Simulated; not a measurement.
## Single-point calculation of CH6NSbSi

System: CH6NSbSi.
Method: RKS SPW92/LANL2DZ.

The geometry comes from this level: PBE0-D4/def2-TZVP.

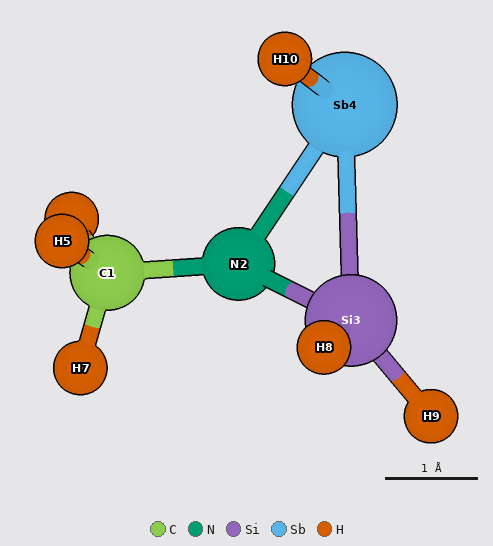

Figure 1. The structure as given in the input (ball-and-stick view, seen at a tilt; atoms are numbered from 1 in the order of the input). Sticks mark near contacts. Bond lengths as drawn: C–H 1.09 to 1.10 Å, C–N 1.44 Å, H–Sb 1.73 Å, H–Si 1.48 to 1.49 Å, N–Sb 2.10 Å, N–Si 1.70 Å and Sb–Si 2.50 Å.

Outcome:

- outcome: refused by the program
- hardware: 4 threads of Arm Neoverse V2, 23 GiB of memory available, shared host

The input was spoiled on purpose: basis. The program refused the input: “[file] can't be read: No such file or directory (os error 2)”

Input:
```yaml
crystal:
  periodic: [false, false, false]
  atoms:
    - {symbol: C, position_ang: [0.467221, 1.332920, -0.398925]}
    - {symbol: N, position_ang: [-0.407626, 0.195375, -0.292217]}
    - {symbol: Si, position_ang: [-0.846182, -0.906364, 0.921703]}
    - {symbol: Sb, position_ang: [-0.370392, -1.566286, -1.439233]}
    - {symbol: H, position_ang: [1.514825, 1.096336, -0.169430]}
    - {symbol: H, position_ang: [0.433585, 1.751513, -1.409292]}
    - {symbol: H, position_ang: [0.142818, 2.118597, 0.292142]}
    - {symbol: H, position_ang: [0.135797, -1.239224, 1.990641]}
    - {symbol: H, position_ang: [-2.214308, -0.784405, 1.485618]}
    - {symbol: H, position_ang: [1.227363, -2.049663, -0.978006]}
basis:
  gaussian: {orbitals: LANL2DZ}
hamiltonian: {xc: {name: SPW92}}
scf: {lower_state_search: full}
output: {forces: true}
```

Launched with:
```bash
dft run in.yaml --threads 4 --pin off --events-out ev --progress --plain --max-ram 10444MiB
```

Log:
```
Error: [file] can't be read: No such file or directory (os error 2)
```

Time and hardware: the run behind this (10 atoms in its input) lasted 0.05 s of wall time on 4 threads of Arm Neoverse V2. The machine was shared with other jobs. The program was a development build.
